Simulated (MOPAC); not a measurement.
# PM6-ORG run of ZnHOF (SMILES [OH][Zn][F])

What is the vertical ionisation energy of ZnHOF at PM6-ORG? 

Program for the calculation: MOPAC 23.2.5.

25 further runs of the same task are left out: 25 set aside as unsound or not needed.

### 1 Starting point

ZnHOF: 4 atoms, total charge 0, spin state singlet. As SMILES, `[OH][Zn][F]`. Geometry: optimised at PM6-ORG.

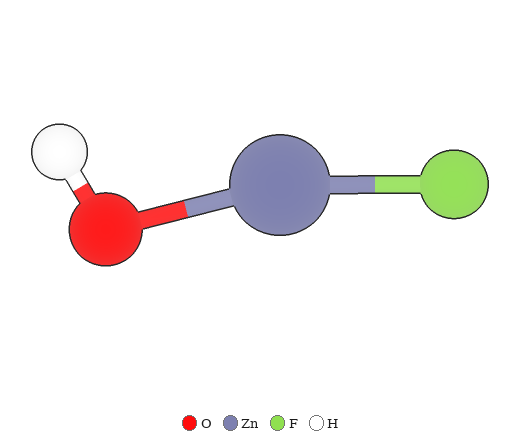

The structure, seen from a chosen angle (oxygen red, zinc blue, fluorine green, hydrogen white).

### 2 The harmonic vibrations at PM6-ORG

The input, mol.mop:

```
PM6-ORG FORCE THERMO SINGLET AUX(PRECISION=9) THREADS=1
FHOZn
[OH][Zn][F]
O     -1.261685 +1     0.287638 +1    -0.251077 +1
Zn     0.478832 +1    -0.256392 +1     0.256671 +1
F      1.940859 +1    -1.012464 +1     1.061480 +1
H     -1.156745 +1     0.867311 +1    -0.995263 +1
```

Run with:

```console
$ mopac mol.mop
```

mol.out:

```text
MOPAC v23.2.5
PM6-ORG CALCULATION RESULTS
[...]
           Empirical Formula: H O Zn F  =     4 atoms
      MOLECULAR POINT GROUP   :   Cs
[...]
 DIPOLE           X         Y         Z       TOTAL
 POINT-CHG.    -1.320    -2.172     0.000     2.542
 HYBRID         0.182    -0.408     0.000     0.446
 SUM           -1.138    -2.580     0.000     2.820
          GRADIENT NORM =   0.00249
[...]
          ZERO POINT ENERGY       7.666 KCAL/MOL
[...]
 FREQUENCY            97.03         O 1 -- Zn2         +49.0% (416.8%)      0.0%
[...]
 FREQUENCY           146.95         Zn2 -- H 4         +52.4% ( 85.6%)      0.0%
[...]
 FREQUENCY           472.63         O 1 -- Zn2         +41.7% ( 88.2%)     98.8%
[...]
 FREQUENCY           554.72         Zn2 -- F 3         +47.0% ( 84.6%)     99.6%
[...]
 FREQUENCY           906.22         O 1 -- H 4         +49.8% ( 97.6%)      4.6%
[...]
 FREQUENCY          3185.23         O 1 -- H 4         +52.6% (100.0%)     99.3%
[...]
   TEMP. (K)   PARTITION FUNCTION   H.O.F.    ENTHALPY  HEAT CAPACITY ENTROPY
                                   KCAL/MOL   CAL/MOLE    CAL/K/MOL  CAL/K/MOL
 298.00  VIB.     0.6372D+01                  1174.6378     6.7873     7.6219
         ROT.     0.1231D+05                   888.2803     2.9808    21.6962
         INT.     0.7842D+05                  2062.9181     9.7681    29.3181
         TRA.     0.9869D+27                  1480.4672     4.9680    39.7568
         TOT.                      -46.989    3543.3853    14.7361    69.0749
 200.00  VIB.     0.3219D+01                   578.7960     5.2732     5.2175
         ROT.     0.6767D+04                   596.1613     2.9808    20.5075
[...]
           FORCE CONSTANT IN CARTESIAN COORDINATES (Millidynes/A)
    ATOM   CHEMICAL       X               Y               Z
   NUMBER   SYMBOL  FORCE CONSTANT  FORCE CONSTANT  FORCE CONSTANT
      1       O        2.552239        4.832810        0.014156
      2      Zn        4.434197        0.426125        0.118184
      3       F        2.324268        0.174996        0.034608
      4       H        1.181209        4.979597        0.010375
[...]
 * JOB ENDED NORMALLY *
[...]
```

It took 0.06 s on 1 thread of Arm Neoverse V1, shared host.

### 3 The doublet cation: the energy at PM6-ORG

The input, mol.mop:

```
PM6-ORG DOUBLET UHF 1SCF DISP CHARGE=1 AUX(PRECISION=9) THREADS=1
energy of FHOZn

O     -1.261685 +1     0.287638 +1    -0.251077 +1
Zn     0.478832 +1    -0.256392 +1     0.256671 +1
F      1.940859 +1    -1.012464 +1     1.061480 +1
H     -1.156745 +1     0.867311 +1    -0.995263 +1
```

Run with:

```console
$ mopac mol.mop
```

mol.out:

```text
MOPAC v23.2.5
PM6-ORG CALCULATION RESULTS
[...]
           Empirical Formula: H O Zn F  =     4 atoms
      MOLECULAR POINT GROUP   :   Cs
[...]
     SCF FIELD WAS ACHIEVED
[...]
                              SUM =        196.97580 KCAL/MOL = FINAL HEAT OF FORMATION
          TOTAL ENERGY            =       -793.91217 EV
          ELECTRONIC ENERGY       =      -1221.26913 EV
          CORE-CORE REPULSION     =        427.35695 EV
          COSMO AREA              =         78.18 SQUARE ANGSTROMS
          COSMO VOLUME            =         54.04 CUBIC ANGSTROMS
          IONIZATION POTENTIAL    =         18.698673 EV
          ALPHA SOMO LUMO (EV)    =        -18.699 -9.133
          BETA  SOMO LUMO (EV)    =        -18.820 -9.481
          NO. OF ALPHA ELECTRONS  =          8
          NO. OF BETA  ELECTRONS  =          7
          MOLECULAR WEIGHT        =        101.3857         POINT GROUP:  Cs
[...]
                             CARTESIAN COORDINATES
   1    O       -1.261685000     0.287638000    -0.251077000
   2   Zn        0.478832000    -0.256392000     0.256671000
   3    F        1.940859000    -1.012464000     1.061480000
   4    H       -1.156745000     0.867311000    -0.995263000
           Empirical Formula: H O Zn F  =     4 atoms
      MOLECULAR POINT GROUP   :   Cs
[...]
              NET ATOMIC CHARGES AND DIPOLE CONTRIBUTIONS
  ATOM NO.   TYPE          CHARGE      No. of ELECS.   s-Pop       p-Pop
    1          O           0.023491        5.9765     1.87471     4.10180
    2         Zn           0.849223        1.1508     0.74854     0.40224
    3          F          -0.182840        7.1828     1.97657     5.20627
    4          H           0.310126        0.6899     0.68987
 DIPOLE           X         Y         Z       TOTAL
 POINT-CHG.    -3.835     2.614    -2.909     5.477
 HYBRID        -0.822     0.765    -0.882     1.428
 SUM           -4.658     3.379    -3.791     6.891
[...]
                    (S**2)  =    0.767871
[...]
 * JOB ENDED NORMALLY *
[...]
```

It took 0.04 s on 1 thread of Arm Neoverse V1, shared host.

### 4 Results

At PM6-ORG:

| quantity | value |
| --- | --- |
| run 2, PM6-ORG: heat of formation | -47.0 kcal/mol |
| run 2, PM6-ORG: lowest harmonic wavenumber | 97 cm⁻¹ |
| run 2, PM6-ORG: highest harmonic wavenumber | 3185 cm⁻¹ |
| run 2, PM6-ORG: zero-point energy | 32.1 kJ/mol |
| doublet cation: total energy | -29.17573 Eh |
| doublet cation: HOMO energy (over α and β) | -18.70 eV |
| doublet cation: LUMO energy (over α and β) | -9.48 eV |
| doublet cation: dispersion energy | -32.94 kJ/mol |
| doublet cation: heat of formation | 197.0 kcal/mol |
| doublet cation: ⟨S²⟩ | 0.768 |
| vertical ionisation energy (to the doublet cation) | 10.579 eV |

**Reading.** The vertical ionisation energy comes to 10.58 eV (1021 kJ/mol). All 6 modes (run 2, PM6-ORG) are real, so the shape is a minimum at this level.
